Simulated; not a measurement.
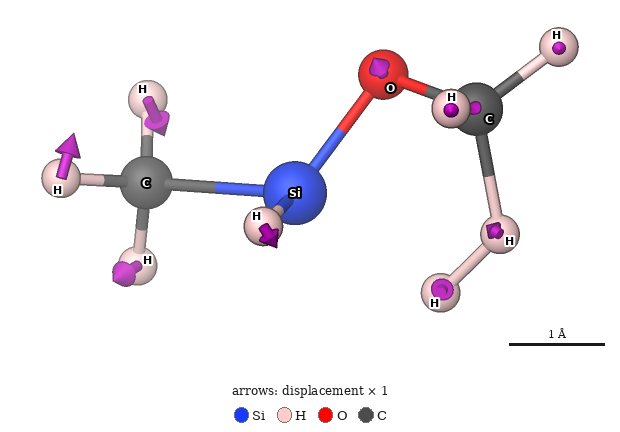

This is a constrained relaxation of C₂H₈OSi. The starting structure is drawn; purple arrows show the displacements, at their true length. The two geometries are superimposed by the best rigid fit.

The picture is a ball-and-stick view, seen at a tilt.

The reaction that was planned forms H2–H5, Si1–C4 and breaks Si1–H2, C4–H5 (atoms numbered from 1 in input order).

Theory: RKS PBE0-D4/def2-SVP. Set-up: held fixed: the distance between atoms 2 (H) and 5 (H), the distance between atoms 1 (Si) and 4 (C), the distance between atoms 1 (Si) and 2 (H), the distance between atoms 4 (C) and 5 (H), counting from 1; force threshold 0.08 eV/Å; at most 120 steps.

What happened in the run?

The largest move after the best rigid fit is that of an H atom, 0.54 Å. By element the largest moves are H 0.54 Å, O 0.28 Å, C 0.12 Å, Si 0.08 Å. Near-neighbour distances that change, for instance: H–Si 2.217 → 2.016 Å, O–Si 1.571 → 1.630 Å, C–O 1.345 → 1.385 Å, H–Si 1.460 → 1.488 Å. Among the angles between lasting bonds that change: Si–O–C 97.5° → 93.2°, O–Si–H 117.0° → 113.1°, H–C–H 107.8° → 111.8°. Among other motions, torsion angles change about C–Si by about 40°. The optimiser took 12 steps. The run took roughly 60 core-seconds on a shared host.
